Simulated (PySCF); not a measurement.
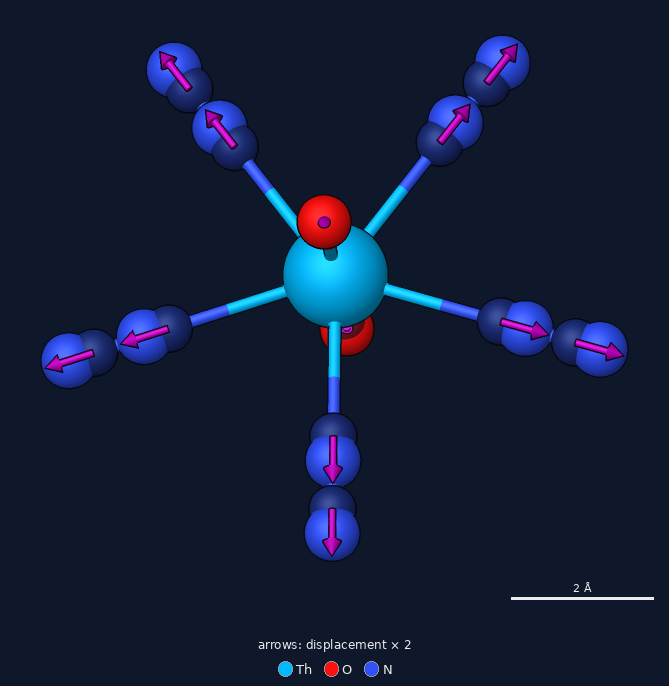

A relaxation of ThN₁₀O₂. The starting structure is drawn faded, the final one solid; purple arrows show the displacements, magnified 2 times. The two geometries are superimposed by the best rigid fit.

A ball-and-stick model, seen at a tilt.

Computed with PySCF 2.14.0, RKS BP86, Th Stuttgart RSC 1997 with ECP60, O def2-SVP, N def2-SVP; non-relativistic Hamiltonian with scalar-relativistic core potentials; density fitting.

Input
```
mol = gto.M(atom='''
Th     0.00000    -0.00000    -0.00000
O      0.00000    -0.00000     1.83960
O     -0.00000     0.00000    -1.83960
N      2.46961    -0.00002    -0.00000
N      3.57961    -0.00003    -0.00000
N      0.76317     2.34874     0.00000
N      1.10619     3.40440     0.00000
N     -1.99795     1.45162     0.00000
N     -2.89595     2.10407     0.00000
N     -1.99797    -1.45159    -0.00000
N     -2.89598    -2.10402    -0.00000
N      0.76313    -2.34875    -0.00000
N      1.10613    -3.40442    -0.00000''',
    basis={'Th': 'Stuttgart RSC 1997', 'O': 'def2-SVP', 'N': 'def2-SVP'},
    ecp={'Th': 'Stuttgart RSC 1997'},
    charge=0, spin=0)
mf = dft.RKS(mol, xc='B88,P86')
mf.grids.atom_grid = (50, 194)  # f atoms: at least (60, 302), unpruned
mf = mf.density_fit()  # Th AutoAux, O def2-universal-JKFIT, N def2-universal-JKFIT
mf.conv_tol = 1e-08; mf.max_cycle = 55
mf.kernel(dm0)
# quasi-Newton relaxation in Cartesian coordinates to a largest gradient under 0.00045 Eh/bohr, steps kept in the point group
```

Command:
```bash
OMP_NUM_THREADS=4 python run.py
```

Question: Atoms of which element are displaced furthest, and by how much?

Answer: Nitrogen: up to 0.37 Å, against 0.09 Å for oxygen.

Question: What happened in the run?

Answer: The largest moves after the best rigid fit, 0.37 Å, are those of N5, N7, N9, N11 and N13. By element the largest moves are N 0.37 Å, O 0.09 Å. Th stays in place. Some distances before and after: Th1–N10 2.470 → 2.836 Å, Th1–O2 1.840 → 1.933 Å, N10–N11 1.110 → 1.114 Å. The energy falls by 151.8 kJ/mol in 8 geometry steps. Largest force component: 3.5 eV/Å at the start, 0.0055 eV/Å at the end. The run took 2.7 min on 4 threads of Arm Neoverse V1 (shared host), peak memory 3 GiB.
